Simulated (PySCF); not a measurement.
# One shape, several levels: MgNH3O (SMILES [NH2][Mg][OH])

We compute a comparison of 6 runs (HF/STO-3G, HF/3-21G, B3LYP/def2-SVP, PBE/6-31G**, PBE0/cc-pVDZ, PBE0/def2-SVP) of MgNH3O. Input form: a Python script.

The calculation is run with PySCF 2.14.0.

1 further run of the same task is left out (set aside as unsound or not needed).

**1. The molecule**

MgNH3O: 6 atoms, total charge 0, spin state singlet. As SMILES, `[NH2][Mg][OH]`. The coordinates come from a PBE0-D4/def2-TZVP relaxation.

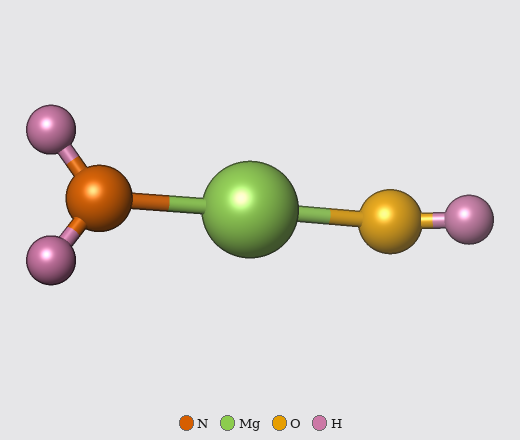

The structure, seen from a chosen angle (nitrogen orange, magnesium green, oxygen amber, hydrogen pink).

**2. Energy and forces at HF/STO-3G (run 1)**

Contents of mol.xyz:

```xyz
6
H3MgNO
N     -1.071900     0.333800    -0.957900
Mg     0.300000    -0.141800     0.238900
O      1.586400    -0.657900     1.340000
H     -0.953800     0.649000    -1.908700
H     -2.063000     0.307800    -0.772800
H      2.244400    -0.555000     2.014100
```

Contents of job.py:

```python
# [NH2][Mg][OH]
from pyscf import gto

mol = gto.M(
    atom='mol.xyz',
    max_memory=1860,
    verbose=4,
    spin=0,
    charge=0,
    basis='sto-3g',
)

mf = mol.RHF()
mf.conv_tol = 1e-10
mf.kernel()
if not mf.converged:
    mf = mf.newton().run(mf.mo_coeff, mf.mo_occ)

e_final = mf.e_tot
print(f'total energy: {e_final:.8f} hartree')
grad = mf.nuc_grad_method().kernel()
mf.analyze()
```

Command:

```bash
$ OMP_NUM_THREADS=1 python job.py
```

The log of the run:

```text
PySCF version 2.14.0

[... 76 lines left out ...]
Two-electron Energy =                  214.160097279483352
[... 7 lines left out ...]
MO #4   energy= -3.6587945139799   occ= 2
[... 5 lines left out ...]
MO #10  energy= -0.478426403241161 occ= 2
[... 5 lines left out ...]
MO #16  energy= 0.396175406415194  occ= 0
[... 5 lines left out ...]
MO #22  energy= 1.1065131329134    occ= 0
[... 31 lines left out ...]
Dipole moment(X, Y, Z, Debye):  0.06788,  0.53108,  0.22666
```

Wall time 3.9 s (1 thread of Intel Xeon at 2.50GHz (Skylake/Cascade Lake), shared host); peak memory 0.12 GiB.

**3. Energy and forces at HF/3-21G (run 2)**

Contents of calc.py:

```python
import pyscf.grad
from pyscf import gto

mol = gto.Mole()
mol.atom = '''
N     -2.025597     0.630791    -1.810169
Mg     0.566918    -0.267963     0.451456
O      2.997862    -1.243251     2.532233
H     -1.802421     1.226432    -3.606920
H     -3.898505     0.581658    -1.460380
H      4.241301    -1.048798     3.806097
'''
mol.verbose = 3
mol.spin = 0
mol.charge = 0
mol.basis = '3-21g'
mol.unit = 'bohr'
mol.max_memory = 1860
mol.build()

mf = mol.RHF()
mf.conv_tol = 1e-10
mf.kernel()
if not mf.converged:
    mf = mf.newton().run(mf.mo_coeff, mf.mo_occ)

e_final = mf.e_tot
print('E(%s) = %.9f' % ('HF', e_final))
grad = mf.Gradients().kernel()
mf.analyze()
```

Command:

```bash
$ OMP_NUM_THREADS=1 python calc.py
```

The log of the run:

```text
converged SCF energy = -328.854139623182
[... 12 lines left out ...]
MO #2   energy= -20.3361646402409  occ= 2
[... 6 lines left out ...]
MO #9   energy= -1.03193324352887  occ= 2
[... 6 lines left out ...]
MO #16  energy= 0.0781920284579116 occ= 0
[... 6 lines left out ...]
MO #23  energy= 0.376124367411616  occ= 0
[... 6 lines left out ...]
MO #30  energy= 1.48001967794618   occ= 0
[... 6 lines left out ...]
MO #37  energy= 3.28265563106169   occ= 0
[... 7 lines left out ...]
Dipole moment(X, Y, Z, Debye): -0.06660,  0.89720,  0.20591
```

Wall time 6.1 s (1 thread of Intel Xeon at 2.50GHz (Skylake/Cascade Lake), shared host); peak memory 0.12 GiB.

Runs 3 to 5 aren't shown in full; the table further down has their settings and results.

**4. Energy and forces at PBE0/def2-SVP (run 6)**

Contents of input.py:

```python
from pyscf import gto, dft

mol = gto.M(
    atom='''
N     -2.025597     0.630791    -1.810169
Mg     0.566918    -0.267963     0.451456
O      2.997862    -1.243251     2.532233
H     -1.802421     1.226432    -3.606920
H     -3.898505     0.581658    -1.460380
H      4.241301    -1.048798     3.806097
''',
    charge=0,
    unit='bohr',
    spin=0,
    verbose=4,
    max_memory=1860,
    basis='def2-svp',
)

mf = dft.RKS(mol)
mf.xc = 'pbe0'
mf.conv_tol = 1e-10
mf.grids.level = 5
mf.kernel()
if not mf.converged:
    mf = mf.newton().run(mf.mo_coeff, mf.mo_occ)

e_tot = mf.e_tot
print('E = %.10f Eh' % e_tot)
grad = mf.nuc_grad_method().kernel()
mf.analyze()
```

Command:

```bash
$ OMP_NUM_THREADS=1 python input.py
```

The log of the run:

```text
PySCF version 2.14.0

[... 97 lines left out ...]
MO #1   energy= -46.916658818533   occ= 2
[... 11 lines left out ...]
MO #13  energy= -0.282909116731658 occ= 2
[... 11 lines left out ...]
MO #25  energy= 0.212537296097006  occ= 0
[... 11 lines left out ...]
MO #37  energy= 0.965850554867629  occ= 0
[... 11 lines left out ...]
MO #49  energy= 2.18106428978506   occ= 0
[... 11 lines left out ...]
MO #61  energy= 3.78340961506259   occ= 0
[... 70 lines left out ...]
Dipole moment(X, Y, Z, Debye): -0.21259,  0.72114,  0.01002
```

Run time: 25 s. Hardware: 1 thread of Intel Xeon at 2.50GHz (Skylake/Cascade Lake), shared host; peak memory 0.61 GiB.

**5. Overview of the runs**

```csv
run,level,integration grid,energy (Eh),dipole moment (D),HOMO energy (eV),LUMO energy (eV),wall time
1,HF/STO-3G,–,-326.437590,0.58,-5.88,10.78,3.9 s
2,HF/3-21G,–,-328.854140,0.92,-8.97,2.13,6.1 s
3,B3LYP/def2-SVP,5,-331.766372,0.74,-5.87,-1.05,25 s
4,PBE/6-31G** (spherical functions),5,-331.613057,0.64,-4.48,-1.35,32 s
5,PBE0/cc-pVDZ,5,-331.658274,0.69,-5.90,-0.67,28 s
6,PBE0/def2-SVP,5,-331.490068,0.75,-6.11,-0.75,25 s
```

**6. Outcome**

| quantity | value |
| --- | --- |
| run 6: total energy | -331.49007 Eh |
| run 6: dipole moment | 0.75 D |
| run 6: HOMO energy | -6.11 eV |
| run 6: LUMO energy | -0.75 eV |
| run 6: HOMO–LUMO gap | 5.36 eV |
| run 6: largest force on an atom | 0.329 eV/Å |

What this shows: The dipole moment (its size) runs from 0.58 D (HF/STO-3G) to 0.92 D (HF/3-21G). The HOMO–LUMO gap runs from 3.13 eV (PBE/6-31G**) to 16.66 eV (HF/STO-3G). The two ends differ in method and basis. Totals of different functionals can't be ranked against each other. In run 1 the basis is minimal, so the values are rough. All runs together took 2 min, the longest 32 s.
